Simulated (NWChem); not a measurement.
# Single-point calculation of BBrCl2 (charge +1)

- system: BBrCl2, charge +1, multiplicity 2
- method: HF/6-31G*, UHF (NWChem 7.3.0)

The geometry is that of the parent species in another charge or spin state. The geometry comes from this level: PBE0-D4/def2-TZVP.

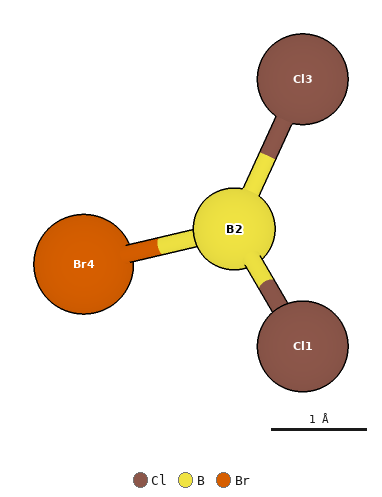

Fig. 1: The structure as given in the input (ball-and-stick view, seen at a tilt; atoms are numbered from 1 in the order of the input). Bond lengths as drawn: B–Br 1.90 Å and B–Cl 1.73 Å.

Summary

```tsv
quantity	value
outcome	converged
total energy	−3515.476673 hartree
basis functions	82
⟨S²⟩	0.758
hardware	1 thread of AMD EPYC (Zen 5), 16 GiB of memory available, shared host
wall time	39 s
peak memory	0.1 GiB
```

Input file
```
start nw
title "BBrCl2 hf"
memory total 2200 mb
charge 1

geometry units angstrom noautosym nocenter noautoz
Cl     0.582100     0.666000     1.510800
B      0.037200    -0.038100     0.022100
Cl     0.444300    -1.679200    -0.365600
Br    -1.008100     0.991100    -1.187600
end

basis "ao basis" spherical bse
* library 6-31G*
end

scf
doublet
uhf
thresh 1e-08
maxiter 80
noprint "final vectors analysis"
end

task scf energy
```

Launched with:
```bash
nwchem nw.nw > nw.out
```

Log
```
Northwest Computational Chemistry Package (NWChem) 7.3.0
             --------------------------------------------------------

           Job information
           ---------------

    nwchem branch   = 7.3.0
    use scalapack   = T
    input           = nw.nw
    prefix          = nw.
    data base       = ./nw.db
    status          = startup
    nproc           =        1

           Memory information
           ------------------

    heap     =     72089598 doubles =      550.0 Mbytes
    stack    =     72089595 doubles =      550.0 Mbytes
    global   =    144179200 doubles =     1100.0 Mbytes (distinct from heap & stack)
    total    =    288358393 doubles =     2200.0 Mbytes
    verify   = yes
    hardfail = no

           Directory information
           ---------------------

  0 permanent = .
  0 scratch   = .

                                NWChem Input Module
                                -------------------

                                     BBrCl2 hf
                                     ---------

 Scaling coordinates for geometry "geometry" by  1.889725989
 (inverse scale =  0.529177249)

                             Geometry "geometry" -> ""
                             -------------------------

 Output coordinates in angstroms (scale by  1.889725989 to convert to a.u.)

  No.       Tag          Charge          X              Y              Z
 ---- ---------------- ---------- -------------- -------------- --------------
    1 Cl                  17.0000     0.58210000     0.66600000     1.51080000
    2 B                    5.0000     0.03720000    -0.03810000     0.02210000
    3 Cl                  17.0000     0.44430000    -1.67920000    -0.36560000
    4 Br                  35.0000    -1.00810000     0.99110000    -1.18760000

      Atomic Mass
      -----------

      Cl                34.968850
      B                 11.009310
      Br                79.916500

 Effective nuclear repulsion energy (a.u.)     351.4092545731

            Nuclear Dipole moment (a.u.)
            ----------------------------
        X                 Y               Z
 ---------------- ---------------- ----------------
   -33.3512070547    32.6423708363   -41.5495942835

            XYZ format geometry
            -------------------
     4
 geometry
 Cl                    0.58210000     0.66600000     1.51080000
 B                     0.03720000    -0.03810000     0.02210000
 Cl                    0.44430000    -1.67920000    -0.36560000
 Br                   -1.00810000     0.99110000    -1.18760000

 ==============================================================================
                                internuclear distances
 ------------------------------------------------------------------------------
       center one      |      center two      | atomic units |  angstroms
 ------------------------------------------------------------------------------
    2 B                |   1 Cl               |     3.27795  |     1.73462
    3 Cl               |   2 B                |     3.27814  |     1.73472
    4 Br               |   2 B                |     3.59310  |     1.90139
 ------------------------------------------------------------------------------
                         number of included internuclear distances:          3
 ==============================================================================

 ==============================================================================
                                 internuclear angles
 ------------------------------------------------------------------------------
        center 1       |       center 2       |       center 3       |  degrees
 ------------------------------------------------------------------------------
    1 Cl               |   2 B                |   3 Cl               |   120.14
    1 Cl               |   2 B                |   4 Br               |   119.93
    3 Cl               |   2 B                |   4 Br               |   119.93
 ------------------------------------------------------------------------------
                            number of included internuclear angles:          3
 ==============================================================================

 Summary of "ao basis" -> "" (spherical)
 ------------------------------------------------------------------------------
       Tag                 Description            Shells   Functions and Types
 ---------------- ------------------------------  ------  ---------------------
 *                           6-31G*                   on all atoms

                      Basis "ao basis" -> "ao basis" (spherical)
                      -----
  [basis functions not shown]

 Summary of "ao basis" -> "ao basis" (spherical)
 ------------------------------------------------------------------------------
       Tag                 Description            Shells   Functions and Types
 ---------------- ------------------------------  ------  ---------------------
 Cl                          6-31G*                  8       18   4s3p1d
 B                           6-31G*                  6       14   3s2p1d
 Br                          6-31G*                 12       32   5s4p3d

                                 NWChem SCF Module
                                 -----------------

                                     BBrCl2 hf

  ao basis        = "ao basis"
  functions       =    82
  atoms           =     4
  alpha electrons =    37
  beta  electrons =    36
  charge          =   1.00
  wavefunction    = UHF
  input vectors   = atomic
  output vectors  = ./nw.movecs
  use symmetry    = F
  symmetry adapt  = F

 Summary of "ao basis" -> "ao basis" (spherical)
 ------------------------------------------------------------------------------
       Tag                 Description            Shells   Functions and Types
 ---------------- ------------------------------  ------  ---------------------
 Cl                          6-31G*                  8       18   4s3p1d
 B                           6-31G*                  6       14   3s2p1d
 Br                          6-31G*                 12       32   5s4p3d

 Forming initial guess at       0.0s

      Superposition of Atomic Density Guess
      -------------------------------------

 Sum of atomic energies:       -3515.51453205

 Renormalizing density from      74.00 to     73

      Non-variational initial energy
      ------------------------------

 Total energy =   -3487.248773
 1-e energy   =   -5509.670840
 2-e energy   =    1671.012813
 HOMO         =      -0.680204
 LUMO         =      -0.230507

 Starting SCF solution at       0.5s

 ----------------------------------------------
         Quadratically convergent UHF

 Convergence threshold     :          1.000E-08
 Maximum no. of iterations :           80
 Integral*density screening:          1.000E-10
 ----------------------------------------------

              iter       energy          gnorm     gmax       time
             ----- ------------------- --------- --------- --------
                 1    -3515.2225233783  2.02D+00  4.84D-01      1.3
                 2    -3515.4278718642  2.85D-01  4.68D-02      2.8
  ga_iter_lsolve: convergence stagnant ... aborting solve

 Disabled NR: increased maxiter to  90

                 3    -3515.4398309871  9.17D-02  3.15D-02      5.6
                 4    -3515.4447726563  1.16D-01  2.16D-02      7.3
                 5    -3515.4580011331  2.18D-01  3.81D-02     10.5
                 6    -3515.4638446352  1.94D-01  4.76D-02     12.9
                 7    -3515.4754428474  1.20D-01  2.70D-02     14.5
                 8    -3515.4764983953  4.21D-02  1.03D-02     15.3
                 9    -3515.4766387408  1.63D-02  3.43D-03     16.1
                10    -3515.4766652907  7.96D-03  1.91D-03     17.0
                11    -3515.4766716789  1.75D-03  3.54D-04     18.6
                12    -3515.4766724515  8.27D-04  1.49D-04     20.1
                13    -3515.4766725825  3.33D-04  8.26D-05     20.9
                14    -3515.4766725958  1.17D-04  2.73D-05     21.7
                15    -3515.4766726002  9.43D-05  2.37D-05     23.3
                16    -3515.4766726017  2.54D-05  6.36D-06     24.1
                17    -3515.4766726018  1.81D-05  4.50D-06     25.6
                18    -3515.4766726019  5.07D-06  1.13D-06     26.4
                19    -3515.4766726019  2.50D-06  5.86D-07     28.0
                20    -3515.4766726019  1.50D-06  3.19D-07     29.6
                21    -3515.4766726019  7.57D-07  1.63D-07     31.1
                22    -3515.4766726019  6.39D-07  1.00D-07     32.7
                23    -3515.4766726019  3.26D-07  7.23D-08     34.3
                24    -3515.4766726019  9.13D-08  2.25D-08     35.1
                25    -3515.4766726019  2.17D-08  4.87D-09     35.9
                26    -3515.4766726019  2.45D-08  6.00D-09     37.3
                27    -3515.4766726019  5.51D-09  1.36D-09     38.1

       Final UHF  results
       ------------------

         Total SCF energy =  -3515.476672601881
      One electron energy =  -5566.145623804052
      Two electron energy =   1699.259696629090
 Nuclear repulsion energy =    351.409254573081

                       Sz =      0.5000
                 Sz(Sz+1) =      0.7500
                      S^2 =      0.7581

        Time for solution =     37.6s

          Final alpha eigenvalues
          -----------------------

              1
    1 -490.3908
    2 -105.0420
    3 -105.0419
    4  -65.5677
    5  -58.9313
    6  -58.9244
    7  -58.9235
    8  -10.7820
    9  -10.7820
   10  -10.2297
   11   -8.2503
   12   -8.2503
   13   -8.2473
   14   -8.2473
   15   -8.2472
   16   -8.2472
   17   -7.9916
   18   -7.8516
   19   -7.8328
   20   -7.8266
   21   -3.5638
   22   -3.5613
   23   -3.5550
   24   -3.5445
   25   -3.5442
   26   -1.4193
   27   -1.3493
   28   -1.3180
   29   -0.9336
   30   -0.8566
   31   -0.8299
   32   -0.7861
   33   -0.7686
   34   -0.7101
   35   -0.6927
   36   -0.6669
   37   -0.6602
   38   -0.1414
   39   -0.0752
   40    0.0306
   41    0.0502
   42    0.1096
   43    0.1884
   44    0.2153
   45    0.2175
   46    0.2839
   47    0.3122

          Final beta eigenvalues
          ----------------------

              1
    1 -490.3861
    2 -105.0414
    3 -105.0414
    4  -65.5651
    5  -58.9229
    6  -58.9220
    7  -58.9190
    8  -10.7814
    9  -10.7814
   10  -10.2204
   11   -8.2492
   12   -8.2492
   13   -8.2468
   14   -8.2468
   15   -8.2458
   16   -8.2458
   17   -7.9928
   18   -7.8299
   19   -7.8236
   20   -7.8212
   21   -3.5531
   22   -3.5523
   23   -3.5459
   24   -3.5434
   25   -3.5422
   26   -1.3729
   27   -1.3131
   28   -1.2936
   29   -0.9192
   30   -0.8228
   31   -0.7933
   32   -0.7688
   33   -0.7019
   34   -0.6789
   35   -0.6658
   36   -0.6592
   37   -0.3405
   38   -0.1426
   39   -0.0592
   40    0.0480
   41    0.0515
   42    0.1253
   43    0.2218
   44    0.2234
   45    0.2465
   46    0.3037
   47    0.3156

 center of mass
 --------------
 x =  -0.51996580 y =   0.50931209 z =  -0.64163294

 moments of inertia (a.u.)
 ------------------
        1284.186681481440         287.347450868463        -377.570909483924
         287.347450868463         951.579223924260          81.060740657513
        -377.570909483924          81.060740657513         959.718383755248

  Mulliken analysis of the total density
  --------------------------------------

    Atom       Charge   Shell Charges
 -----------   ------   -------------------------------------------------------
    1 Cl  17    16.92   2.00  2.00  5.98  1.38  3.57  0.58  1.39  0.03
    2 B    5     4.84   2.00  0.59  1.30  0.32  0.53  0.11
    3 Cl  17    16.92   2.00  2.00  5.98  1.38  3.57  0.58  1.39  0.03
    4 Br  35    34.31   2.00  2.00  6.00  2.00  5.99  1.66  3.60  0.28  0.75  6.97  2.93  0.14

  Mulliken analysis of the alpha density
  --------------------------------------

    Atom       Charge   Shell Charges
 -----------   ------   -------------------------------------------------------
    1 Cl  17     8.48   1.00  1.00  2.99  0.69  1.80  0.29  0.69  0.01
    2 B    5     2.39   1.00  0.29  0.63  0.16  0.25  0.06
    3 Cl  17     8.48   1.00  1.00  2.99  0.69  1.80  0.29  0.69  0.01
    4 Br  35    17.65   1.00  1.00  3.00  1.00  3.00  0.83  2.21  0.14  0.45  3.48  1.46  0.07

   Mulliken analysis of the beta density
   -------------------------------------

    Atom       Charge   Shell Charges
 -----------   ------   -------------------------------------------------------
    1 Cl  17     8.44   1.00  1.00  2.99  0.69  1.77  0.29  0.69  0.01
    2 B    5     2.45   1.00  0.30  0.66  0.17  0.28  0.06
    3 Cl  17     8.44   1.00  1.00  2.99  0.69  1.77  0.29  0.69  0.01
    4 Br  35    16.66   1.00  1.00  3.00  1.00  2.99  0.82  1.39  0.14  0.30  3.49  1.46  0.07

   Mulliken analysis of the spin density
   -------------------------------------

    Atom       Charge   Shell Charges
 -----------   ------   -------------------------------------------------------
    1 Cl  17     0.04   0.00  0.00  0.00  0.00  0.03 -0.00  0.00 -0.00
    2 B    5    -0.07  -0.00 -0.01 -0.03 -0.01 -0.02  0.00
    3 Cl  17     0.04   0.00  0.00  0.00  0.00  0.03 -0.00  0.00 -0.00
    4 Br  35     0.99   0.00  0.00  0.00  0.00  0.00  0.01  0.82  0.01  0.14 -0.01  0.00  0.01

       Multipole analysis of the density wrt the origin
       ------------------------------------------------

     L   x y z        total         alpha         beta         nuclear
     -   - - -        -----         -----         ----         -------
     0   0 0 0      1.000000    -37.000000    -36.000000     74.000000

     1   1 0 0     -1.147445     16.975686     15.228075    -33.351207
     1   0 1 0      1.127115    -16.616570    -14.898685     32.642371
     1   0 0 1     -1.367394     21.122167     19.060034    -41.549594

     2   2 0 0    -30.731766    -97.300062    -93.030942    159.599238
     2   1 1 0     -2.895888     73.584357     70.180484   -146.660729
     2   1 0 1      3.665362    -96.881447    -92.632792    193.179600
     2   0 2 0    -29.008875   -177.776245   -172.137744    320.905114
     2   0 1 1     -2.056667     24.816459     21.902010    -48.775136
     2   0 0 2    -28.424585   -178.990839   -172.405386    322.971640

 Task  times  cpu:       38.1s     wall:       38.1s
 Total times  cpu:       38.1s     wall:       38.1s
```

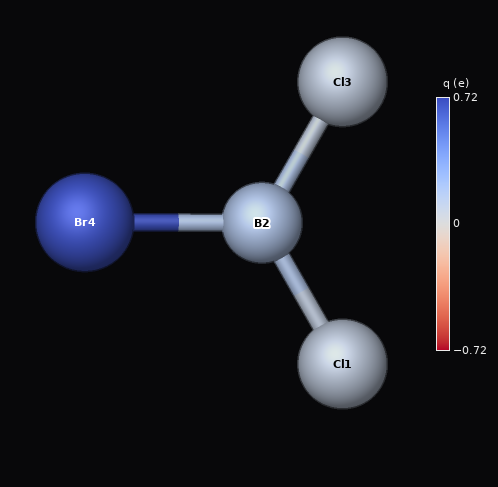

Fig. 2: Mulliken charges, as the colour of each atom (ball-and-stick view, seen on its broad side; atoms are numbered from 1 in the order of the input). By element: Cl +0.08, B +0.16 and Br +0.69 e.
